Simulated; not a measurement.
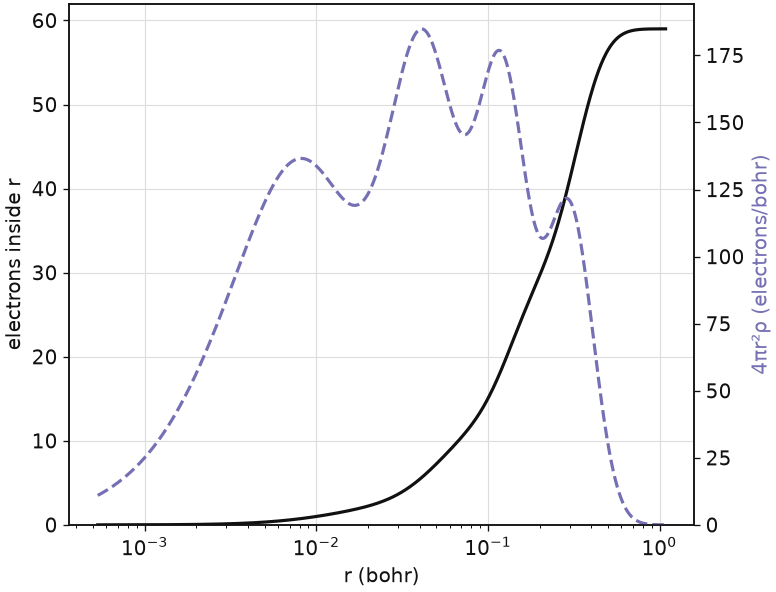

The plutonium ion Pu³⁵⁺; electrons: [Kr] 4d10 4f13. All numbers are computed, not measured: scalar-relativistic Kohn-Sham, PBEsol, spin-unpolarised, spherical densities, point nucleus (the in-house radial solver).

The plot shows the number of electrons inside radius r (solid) and the radial density 4πr²ρ (dashed).

### Describe it and give its main numbers.

The count levels off at 59 electrons. Half of them lie within 0.199 bohr, 90 % within 0.425 bohr and 99 % within 0.615 bohr. The radial density has minima at 0.0168, 0.0732 and 0.209 bohr, where the count stands at 1.8, 10.9 and 30.6; these part the shells that the density resolves.

The run behind this took 0.13 s on one thread (processor not recorded).
